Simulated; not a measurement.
# A breaking trace: apex to apex contact, between Ir (111) faces with pyramids, part 2 of 7

Aim: conductance and force as the electrodes are drawn apart.

DFT PBE, plane waves, PAW; relaxation of a junction, electrodes held but for their tips (the session's first sound run).

So far. Step 2 (Relaxation of the scattering region, displacement 0 Å): The largest force component on a free atom ends at 0.011 eV/Å, under the limit of 0.05. The apex atoms end 2.60 Å apart.

### 3. Transmission between the leads, displacement 0 Å

This step: DFT PBE, plane waves, PAW; transmission of a junction between electrodes.

The cell is now read as a scatterer between two semi-infinite leads, named by two sites one period apart. The scattering states in its self-consistent potential are matched to the leads' states at each energy. A mesh across the current samples the surface zone of the faces.

input.yaml reads:

```yaml
crystal:
  lattice:
    - [8.2095097296, 0.0, 0.0]
    - [4.1047548648, 7.1096439784, 0.0]
    - [0.0, 0.0, 22.2591544189]
  atoms:
    - { symbol: Ir, position: [0.722222222, 0.722222222, 0.0] }
    - { symbol: Ir, position: [0.722222222, 0.055555556, 0.0] }
    - { symbol: Ir, position: [0.722222222, 0.388888889, 0.0] }
    - { symbol: Ir, position: [0.055555556, 0.722222222, 0.0] }
    - { symbol: Ir, position: [0.0555555557, 0.0555555557, 0.0] }
    - { symbol: Ir, position: [0.0555555557, 0.3888888887, 0.0] }
    - { symbol: Ir, position: [0.388888889, 0.722222222, 0.0] }
    - { symbol: Ir, position: [0.3888888887, 0.0555555557, 0.0] }
    - { symbol: Ir, position: [0.388888889, 0.388888889, 0.0] }
    - { symbol: Ir, position: [0.8333333333, 0.8333333333, 0.100378725] }
    - { symbol: Ir, position: [0.833333333, 0.166666667, 0.100378725] }
    - { symbol: Ir, position: [0.833333333, 0.5, 0.100378725] }
    - { symbol: Ir, position: [0.166666667, 0.833333333, 0.100378725] }
    - { symbol: Ir, position: [0.1666666667, 0.1666666667, 0.100378725] }
    - { symbol: Ir, position: [0.166666667, 0.5, 0.100378725] }
    - { symbol: Ir, position: [0.5, 0.833333333, 0.100378725] }
    - { symbol: Ir, position: [0.5, 0.166666667, 0.100378725] }
    - { symbol: Ir, position: [0.5, 0.5, 0.100378725] }
    - { symbol: Ir, position: [0.9444444443, 0.9444444443, 0.20075745] }
    - { symbol: Ir, position: [0.944444444, 0.277777778, 0.20075745] }
    - { symbol: Ir, position: [0.9444444443, 0.6111111113, 0.20075745] }
    - { symbol: Ir, position: [0.277777778, 0.944444444, 0.20075745] }
    - { symbol: Ir, position: [0.277777778, 0.277777778, 0.20075745] }
    - { symbol: Ir, position: [0.277777778, 0.611111111, 0.20075745] }
    - { symbol: Ir, position: [0.6111111113, 0.9444444443, 0.20075745] }
    - { symbol: Ir, position: [0.611111111, 0.277777778, 0.20075745] }
    - { symbol: Ir, position: [0.611111111, 0.611111111, 0.20075745] }
    - { symbol: Ir, position: [0.3965733957, 0.3965733957, 0.2961328063] }
    - { symbol: Ir, position: [0.7068532085, 0.3965733957, 0.2961328063] }
    - { symbol: Ir, position: [0.3965733957, 0.7068532085, 0.2961328063] }
    - { symbol: Ir, position: [0.5, 0.5, 0.3913630876] }
    - { symbol: Ir, position: [0.5, 0.5, 0.5082581874] }
    - { symbol: Ir, position: [0.6034266043, 0.6034266043, 0.6034884687] }
    - { symbol: Ir, position: [0.2931467915, 0.6034266043, 0.6034884687] }
    - { symbol: Ir, position: [0.6034266043, 0.2931467915, 0.6034884687] }
    - { symbol: Ir, position: [0.388888889, 0.388888889, 0.698863825] }
    - { symbol: Ir, position: [0.388888889, 0.722222222, 0.698863825] }
    - { symbol: Ir, position: [0.3888888887, 0.0555555557, 0.698863825] }
    - { symbol: Ir, position: [0.722222222, 0.388888889, 0.698863825] }
    - { symbol: Ir, position: [0.722222222, 0.722222222, 0.698863825] }
    - { symbol: Ir, position: [0.722222222, 0.055555556, 0.698863825] }
    - { symbol: Ir, position: [0.0555555557, 0.3888888887, 0.698863825] }
    - { symbol: Ir, position: [0.055555556, 0.722222222, 0.698863825] }
    - { symbol: Ir, position: [0.0555555557, 0.0555555557, 0.698863825] }
    - { symbol: Ir, position: [0.5, 0.5, 0.79924255] }
    - { symbol: Ir, position: [0.5, 0.833333333, 0.79924255] }
    - { symbol: Ir, position: [0.5, 0.166666667, 0.79924255] }
    - { symbol: Ir, position: [0.833333333, 0.5, 0.79924255] }
    - { symbol: Ir, position: [0.8333333333, 0.8333333333, 0.79924255] }
    - { symbol: Ir, position: [0.833333333, 0.166666667, 0.79924255] }
    - { symbol: Ir, position: [0.166666667, 0.5, 0.79924255] }
    - { symbol: Ir, position: [0.166666667, 0.833333333, 0.79924255] }
    - { symbol: Ir, position: [0.1666666667, 0.1666666667, 0.79924255] }
    - { symbol: Ir, position: [0.611111111, 0.611111111, 0.899621275] }
    - { symbol: Ir, position: [0.6111111113, 0.9444444443, 0.899621275] }
    - { symbol: Ir, position: [0.611111111, 0.277777778, 0.899621275] }
    - { symbol: Ir, position: [0.9444444443, 0.6111111113, 0.899621275] }
    - { symbol: Ir, position: [0.9444444443, 0.9444444443, 0.899621275] }
    - { symbol: Ir, position: [0.944444444, 0.277777778, 0.899621275] }
    - { symbol: Ir, position: [0.277777778, 0.611111111, 0.899621275] }
    - { symbol: Ir, position: [0.277777778, 0.944444444, 0.899621275] }
    - { symbol: Ir, position: [0.277777778, 0.277777778, 0.899621275] }
kpoints:
  mp_grid: { grid: [4, 4, 1] }
scf:
  occupations: { method: fermi_dirac, width: 0.1 }
hamiltonian:
  xc: pbe
output:
  transmission:
    leads: [[53, 0]]
    e_range: [-0.42, 0.42]
    de: 0.035
    kmesh: [4, 4]
  write_potential: true
  write_density: true
  volumetric_format: npy
```

Launch:

```console
$ dft run input.yaml --threads 16 --pin off --max-ram 61440MiB --backend cuda --events-out ev --progress --plain --runs-dir out --max-vram 78GiB
```

Numbers of over 12 decimals in the logs are rounded to 6 here.

The program printed:

```text
[...]
Crystal: 62 atoms, lattice volume = 1299.193 Å³
Basis set: ecut = 420 eV, 25401 PW (Γ)
Bands: 633, of which v1, the nominal top of the filled ones, is band 527 counted from 1 (526 counted from 0)
Symmetry: 12 space group operations
[...]
k-points: 4 of 16
[...]
SCF iter   1: F=—  HF=-739965.004236 eV  |F-HF|=—  |Δ(HF+E_count)|=         —  Δρ=1.79e-2  dr2=9.11e1  ethr=1.77e-3  ⟨swp⟩=7.5  Hψ=9610  notcnv=0  defer=90
[...]
SCF iter   6: F=—  HF=-739963.917594 eV  |F-HF|=—  |Δ(HF+E_count)|=   2.88e-2  Δρ=1.43e-4  dr2=8.78e-4  ethr=3.53e-7  ⟨swp⟩=2.5  Hψ=4162  notcnv=0  defer=125
[...]
SCF iter   9: F=—  HF=-739963.926396 eV  |F-HF|=—  |Δ(HF+E_count)|=   8.83e-3  Δρ=7.96e-6  dr2=1.94e-6  ethr=1.74e-9  ⟨swp⟩=2.8  Hψ=3949  notcnv=0  defer=123
[...]
SCF iter  11: F=-739963.926397 eV  HF=-739963.926397 eV  |F-HF|=5.24e-9  |Δ(HF+E_count)|=   5.49e-8  Δρ=1.35e-6  dr2=2.89e-8  ethr=9.49e-12  ⟨swp⟩=12.0  Hψ=7499  notcnv=0
SCF 1 converged in 11 iterations: F = -739963.926397 eV  dr2 = 2.89e-8
[...]
transmission: 28 of 160 steps passed
transmission: 40 of 160 steps passed
[...]
transmission: 160 of 160 steps passed
[...]
SCF converged after 11 iterations
[...]
--- Transmission ---
  basis      : 511 plane waves across, 40 finite elements along
  points     : 4, standing for a mesh of 4 x 4
  on the GPU : 4 of these points
  filling    : by the input's occupations and mesh, since the crystals that have channels conduct as metals do. If one of these is a semiconductor, that mesh has misplaced its level
  energies   : 25 from -0.420000 to 0.420000 eV about the Fermi level, 0.035000 eV apart; the leads are filled to 0.000000 eV, and channels, transmission and decay are at 0.000000 eV
  crystal 0  : Ir9, at the sites [53, 0], period 2.2343 Å, over 13.41 Å; its Hamiltonian steps by up to 30.5 meV: too much for a lead, lay more layers or, if its atoms are ordered, name the step of that order
    offset         : up to 0.0000 Å between an atom of the period and one for which it stands
    filled         : 31.9 meV under the level at which it is neutral
    channels       : 1.325000e1 a spin
    conductance    : 1.7352e15 S/m² at 300 K; may be off by some 0.0 % by where its bands' edges are placed, 12.0 % from the k-mesh, 1.5 % from the distance to neutral
  junction   : crystal 0 to crystal 0, -0.42 to 19.61 Å
    transmission   : 1.080087e0 a spin
    conductance    : 1.5152e14 S/m² at 300 K (1.5522e14 on every other point, 1.4732e14 on every other energy)
    error estimate : 2.8 % from the energy spacing and 25.5 % from band edges of the leads and from resonances (wavevectors taken as independent; lower de), 17.8 % from the k-mesh, 35.0 % from the steps of its leads' Hamiltonians or their offsets (lay more layers), 12.1 % from the distance to neutral
    resistance     : 6.0237e-3 Ω µm² beyond half of each lead's own
```

Elapsed: 76 s, on 1 × NVIDIA GB200 with 16 threads of Arm Neoverse V2, shared host; peak memory 5.9 GiB; 11 min of CPU time.

In the SCF lines HF is the Harris–Foulkes energy and dr2 the Hartree energy of the density residual, in eV; the loop may stop once dr2 is under the threshold and the program's other checks hold. Hψ counts applications of the Hamiltonian.

This step gave:

```
energy at zero smearing                                      : -739962.8045 eV
transmission at the energy nearest the Fermi level, one spin : 1.080
step of the lead's Hamiltonian                               : 30.5 meV
conductance of the junction                                  : 1.141 G₀
conductance of the bulk lead, a 3×3 cell, mean over the mesh : 13.07 G₀
channels of the bulk lead, one spin, mean over the mesh      : 13.25
```

Table of transmission, one spin by energy, zero at the Fermi level:

| energy (eV) | transmission, one spin |
| --- | --- |
| -0.420 | 1.77 |
| -0.315 | 1.38 |
| -0.245 | 0.968 |
| -0.140 | 0.899 |
| -0.035 | 1.00 |
| 0.000 | 1.08 |
| 0.035 | 1.25 |
| 0.140 | 1.86 |
| 0.210 | 1.93 |
| 0.245 | 1.83 |
| 0.280 | 1.93 |
| 0.315 | 1.72 |
| 0.420 | 1.40 |

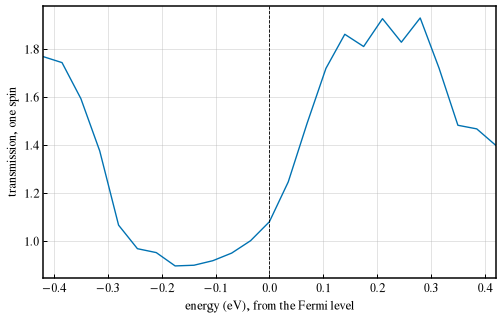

Transmission, one spin against energy.

Open channels of the lead, one spin against energy, zero at the Fermi level:

| energy (eV) | open channels of the lead, one spin |
| --- | --- |
| -0.420 | 15.5 |
| -0.315 | 14.6 |
| -0.245 | 12.9 |
| -0.140 | 12.9 |
| -0.035 | 12.5 |
| 0.000 | 13.2 |
| 0.035 | 13.2 |
| 0.140 | 13.2 |
| 0.245 | 15.1 |
| 0.315 | 14.4 |
| 0.420 | 16.6 |

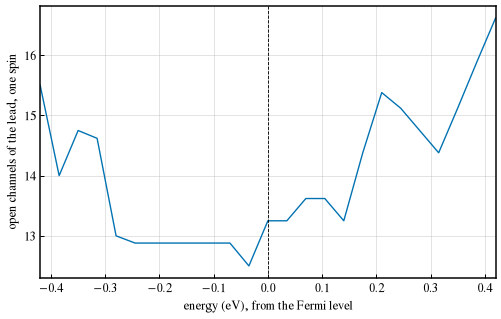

Open channels of the lead, one spin against energy.

The planar mean of the electrostatic potential energy, less the Fermi level oscillates, so the rows of the table below give means over windows of 2.23 Å about each position, cut where the curve ends. Its maxima inside the range that stand out by 2 % of the span (Å: eV): 1.2: -1.86, 3.4: -1.66, 5.6: 0.444, 7.9: 3.59, 9.9: 4.92, 12.2: 3.59, 14.4: 0.419, 16.6: -1.63, 18.8: -1.82, 21.1: -1.87. Its minima: 2.2: -24.4, 4.5: -24.1, 6.5: -4.67, 8.8: 2.20, 11.3: 2.20, 13.5: -4.66, 15.6: -24.1, 17.8: -24.4, 20.0: -24.4.

The planar mean of the electrostatic potential energy, less the Fermi level by z; means over each step:

| z (Å) | planar mean of the electrostatic potential energy, less the Fermi level (eV) |
| --- | --- |
| 1.11 | -13.1 |
| 3.34 | -12.9 |
| 5.57 | -7.40 |
| 7.80 | 1.31 |
| 10.03 | 3.86 |
| 12.26 | 1.16 |
| 14.49 | -7.78 |
| 16.72 | -12.9 |
| 18.95 | -13.1 |
| 21.18 | -12.1 |

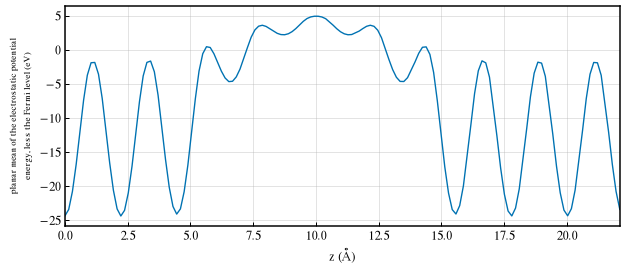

Planar mean of the electrostatic potential energy, less the Fermi level, plotted against z.

By hand: the program gives 1.5152 × 10^14 S/m² over the cell's cross-section of 58.37 Å² = 5.837 × 10^-19 m², so one cell conducts 8.844 × 10^-5 S. Divided by G0 = 2e²/h = 7.748 × 10^-5 S this is 1.14 G0, a resistance of 11.3 kΩ.

The conductance is 1.14 G₀. The lead's Hamiltonian steps by 30.5 meV, which the program calls too much for a lead. The largest term of the program's error estimate is 35 %, from the steps of its leads' Hamiltonians or their offsets.

### 4. Relaxing the junction, displacement 0.3 Å

This step: DFT PBE, plane waves, PAW; relaxation of a junction, electrodes held but for their tips.

The electrodes are moved to a displacement of 0.3 Å, starting from the last relaxed geometry, with the added length put in thirds behind each tip atom and into one gap between the tips; the free atoms then relax.

The cell differs from the one that the last finished run ended in (c 22.259 → 22.559 Å).

input.yaml reads:

```yaml
crystal:
  lattice:
    - [8.2095097296, 0.0, 0.0]
    - [4.1047548648, 7.1096439784, 0.0]
    - [0.0, 0.0, 22.5591544189]
  atoms:
    - { symbol: Ir, position: [0.722222222, 0.722222222, 0.0] }
    - { symbol: Ir, position: [0.722222222, 0.055555556, 0.0] }
    - { symbol: Ir, position: [0.722222222, 0.388888889, 0.0] }
    - { symbol: Ir, position: [0.055555556, 0.722222222, 0.0] }
    - { symbol: Ir, position: [0.055555556, 0.055555556, 0.0] }
    - { symbol: Ir, position: [0.055555556, 0.388888889, 0.0] }
    - { symbol: Ir, position: [0.388888889, 0.722222222, 0.0] }
    - { symbol: Ir, position: [0.388888889, 0.055555556, 0.0] }
    - { symbol: Ir, position: [0.388888889, 0.388888889, 0.0] }
    - { symbol: Ir, position: [0.833333333, 0.833333333, 0.099043851] }
    - { symbol: Ir, position: [0.833333333, 0.166666667, 0.099043851] }
    - { symbol: Ir, position: [0.833333333, 0.5, 0.099043851] }
    - { symbol: Ir, position: [0.166666667, 0.833333333, 0.099043851] }
    - { symbol: Ir, position: [0.166666667, 0.166666667, 0.099043851] }
    - { symbol: Ir, position: [0.166666667, 0.5, 0.099043851] }
    - { symbol: Ir, position: [0.5, 0.833333333, 0.099043851] }
    - { symbol: Ir, position: [0.5, 0.166666667, 0.099043851] }
    - { symbol: Ir, position: [0.5, 0.5, 0.099043851] }
    - { symbol: Ir, position: [0.944444444, 0.944444444, 0.198087703] }
    - { symbol: Ir, position: [0.944444444, 0.277777778, 0.198087703] }
    - { symbol: Ir, position: [0.944444444, 0.611111111, 0.198087703] }
    - { symbol: Ir, position: [0.277777778, 0.944444444, 0.198087703] }
    - { symbol: Ir, position: [0.277777778, 0.277777778, 0.198087703] }
    - { symbol: Ir, position: [0.277777778, 0.611111111, 0.198087703] }
    - { symbol: Ir, position: [0.611111111, 0.944444444, 0.198087703] }
    - { symbol: Ir, position: [0.611111111, 0.277777778, 0.198087703] }
    - { symbol: Ir, position: [0.611111111, 0.611111111, 0.198087703] }
    - { symbol: Ir, position: [0.396573396, 0.396573396, 0.292194722] }
    - { symbol: Ir, position: [0.706853209, 0.396573396, 0.292194722] }
    - { symbol: Ir, position: [0.396573396, 0.706853209, 0.292194722] }
    - { symbol: Ir, position: [0.5, 0.5, 0.390591386] }
    - { symbol: Ir, position: [0.5, 0.5, 0.510364762] }
    - { symbol: Ir, position: [0.603426604, 0.603426604, 0.608761426] }
    - { symbol: Ir, position: [0.293146791, 0.603426604, 0.608761426] }
    - { symbol: Ir, position: [0.603426604, 0.293146791, 0.608761426] }
    - { symbol: Ir, position: [0.388888889, 0.388888889, 0.702868446] }
    - { symbol: Ir, position: [0.388888889, 0.722222222, 0.702868446] }
    - { symbol: Ir, position: [0.388888889, 0.055555556, 0.702868446] }
    - { symbol: Ir, position: [0.722222222, 0.388888889, 0.702868446] }
    - { symbol: Ir, position: [0.722222222, 0.722222222, 0.702868446] }
    - { symbol: Ir, position: [0.722222222, 0.055555556, 0.702868446] }
    - { symbol: Ir, position: [0.055555556, 0.388888889, 0.702868446] }
    - { symbol: Ir, position: [0.055555556, 0.722222222, 0.702868446] }
    - { symbol: Ir, position: [0.055555556, 0.055555556, 0.702868446] }
    - { symbol: Ir, position: [0.5, 0.5, 0.801912297] }
    - { symbol: Ir, position: [0.5, 0.833333333, 0.801912297] }
    - { symbol: Ir, position: [0.5, 0.166666667, 0.801912297] }
    - { symbol: Ir, position: [0.833333333, 0.5, 0.801912297] }
    - { symbol: Ir, position: [0.833333333, 0.833333333, 0.801912297] }
    - { symbol: Ir, position: [0.833333333, 0.166666667, 0.801912297] }
    - { symbol: Ir, position: [0.166666667, 0.5, 0.801912297] }
    - { symbol: Ir, position: [0.166666667, 0.833333333, 0.801912297] }
    - { symbol: Ir, position: [0.166666667, 0.166666667, 0.801912297] }
    - { symbol: Ir, position: [0.611111111, 0.611111111, 0.900956149] }
    - { symbol: Ir, position: [0.611111111, 0.944444444, 0.900956149] }
    - { symbol: Ir, position: [0.611111111, 0.277777778, 0.900956149] }
    - { symbol: Ir, position: [0.944444444, 0.611111111, 0.900956149] }
    - { symbol: Ir, position: [0.944444444, 0.944444444, 0.900956149] }
    - { symbol: Ir, position: [0.944444444, 0.277777778, 0.900956149] }
    - { symbol: Ir, position: [0.277777778, 0.611111111, 0.900956149] }
    - { symbol: Ir, position: [0.277777778, 0.944444444, 0.900956149] }
    - { symbol: Ir, position: [0.277777778, 0.277777778, 0.900956149] }
kpoints:
  mp_grid: { grid: [2, 2, 1] }
scf:
  occupations: { method: fermi_dirac, width: 0.1 }
hamiltonian:
  xc: pbe
relax:
  constraints:
    - { sites: [0, 1, 2, 3, 4, 5, 6, 7, 8, 9, 10, 11, 12, 13, 14, 15, 16, 17, 18, 19, 20, 21, 22, 23, 24, 25, 26, 35, 36, 37, 38, 39, 40, 41, 42, 43, 44, 45, 46, 47, 48, 49, 50, 51, 52, 53, 54, 55, 56, 57, 58, 59, 60, 61] }
  f_tol: 0.05
  max_steps: 45
```

The program printed:

```text
[...]
Crystal: 62 atoms, lattice volume = 1316.703 Å³
Basis set: ecut = 420 eV, 25845 PW (Γ), exchange–correlation on 120×120×320 points (8 copies of the dense FFT grid, shifted against one another)
Bands: 633, of which v1, the nominal top of the filled ones, is band 527 counted from 1 (526 counted from 0)
Symmetry: 12 space group operations
[...]
k-points: 2 of 4
[...]
- { symbol: Ir, position: [0.055556, 0.388889, -2.0967741040297992e-10] }
    - { symbol: Ir, position: [0.388888889, 0.722222222, -2.0967741040297992e-10] }
    - { symbol: Ir, position: [0.388889, 0.055556, -2.0967741040297992e-10] }
    - { symbol: Ir, position: [0.388889, 0.388888889, -2.0967741040297992e-10] }
[...]
- { symbol: Ir, position: [0.944444, 0.277777778, 0.900956] }
    - { symbol: Ir, position: [0.277777778, 0.611111, 0.900956] }
    - { symbol: Ir, position: [0.277777778, 0.944444444, 0.900956] }
    - { symbol: Ir, position: [0.277778, 0.277777778, 0.900956] }
[key lines of the parts left out:]
SCF converged after 7 iterations
```

Wall time 4.8 s (1 × NVIDIA GB200 with 16 threads); peak memory 1.6 GiB; 10 s of CPU time.

Step by step:

| step | energy less that of the first step (eV) | largest force component (eV/Å) |
| --- | --- | --- |
| 1 | 0.0000 | 1.0699 |
| 2 | -0.1248 | 0.1867 |
| 3 | -0.1332 | 0.1111 |
| 4 | -0.1355 | 0.0208 |

Forces are held to the 12 operations that the run works with; a distortion that breaks them can't arise in this run.

The atoms that moved most (Å):

| atom | dx | dy | dz | length |
| --- | --- | --- | --- | --- |
| Ir32 | 0.000 | 0.000 | 0.107 | 0.107 |
| Ir31 | 0.000 | 0.000 | -0.107 | 0.107 |

By hand: the energy changes by +0.4907 eV over 0.30 Å, a mean force of 1.636 eV/Å × 1.602 = 2.62 nN, on the relaxations' thin mesh.

The largest force component on a free atom ends at 0.021 eV/Å, under the limit of 0.05. The apex atoms end 2.92 Å apart.

(Part 2 of 7 ends here.)

[Logs are printed without paths, hosts, clocks, repeated set-up lines and the standing remarks that a program may print on its own settings, such as how far it seeks lower states.]

[Hosts, paths, dates, database ids (printed as entryN), source tags and the programs' standing remarks are cut or masked in the printed files.]
